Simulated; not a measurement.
**SnH2F (SMILES [F][SnH2]): the energy, rung by rung**

The species is SnH2F (4 atoms), meant as a doublet with charge 0. As SMILES, `[F][SnH2]`. The shape is that of a PBE0-D4/def2-TZVP optimisation.

```xyz
4

F    -1.5526   -0.1900    0.6407
Sn    0.0283   -0.2422   -0.4683
H     1.1841   -1.0544    0.5241
H     0.3957    1.4262   -0.7167
```

Each level gives the energy change with the Sn2–H4 bond stretched from 1.726 to 2.590 Å (eV). The values are calculated.

| level | kind | program | value (eV) | less FCI/STO-3G | CPU time (all runs) |
| --- | --- | --- | --- | --- | --- |
| UHF/STO-3G | Hartree–Fock | unnamed code | 2.87 | +0.26 | 1.4 s |
| UBLYP/STO-3G | GGA | unnamed code | 2.48 | -0.13 | 5.1 s |
| U-r2SCAN/STO-3G | meta-GGA | unnamed code | 2.73 | +0.12 | 15 s |
| UPBE0/STO-3G | global hybrid | unnamed code | 2.84 | +0.23 | 5.8 s |
| UHSE06/STO-3G | range-separated hybrid | unnamed code | 2.83 | +0.22 | 6.3 s |
| UB2PLYP/STO-3G | double hybrid | unnamed code | 2.84 | +0.23 | 5.9 s |
| UCCSD/STO-3G | coupled cluster or CI | unnamed code | 2.71 | +0.10 | 1.9 s |
| FCI/STO-3G | exact in the basis | unnamed code | 2.61 | 0.00 | 7.9 s |

FCI/STO-3G is exact within its basis and frozen core, so for wave-function methods in that basis the difference is their error; functionals converge differently with the basis, so for them it is only a difference. All-electron rows without a relativistic Hamiltonian named are non-relativistic. The first shape isn't each level's own minimum. The values span 2.48 to 2.87 eV. Spin contamination of the reference (⟨S²⟩ at least 0.1 too high) touches UHF/STO-3G, UPBE0/STO-3G, UHSE06/STO-3G, UB2PLYP/STO-3G, UCCSD/STO-3G. All rows use very small basis sets, so even the best lies far from the true value. In the correlated wave-function rows the outer d shell of Sn is correlated, in sets not made for it. Times are those of the runs behind each value, whatever else they computed, on shared processors: orders of magnitude only.

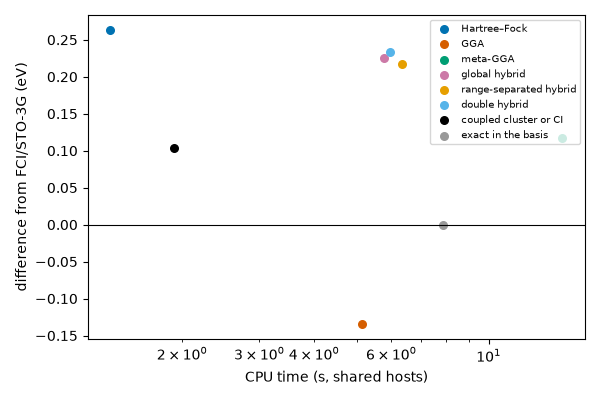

Difference from FCI/STO-3G against processor time, one point a level.

Hardware for the timed run behind this: one thread of Arm Neoverse V2. The host was shared, and the program was a development build.
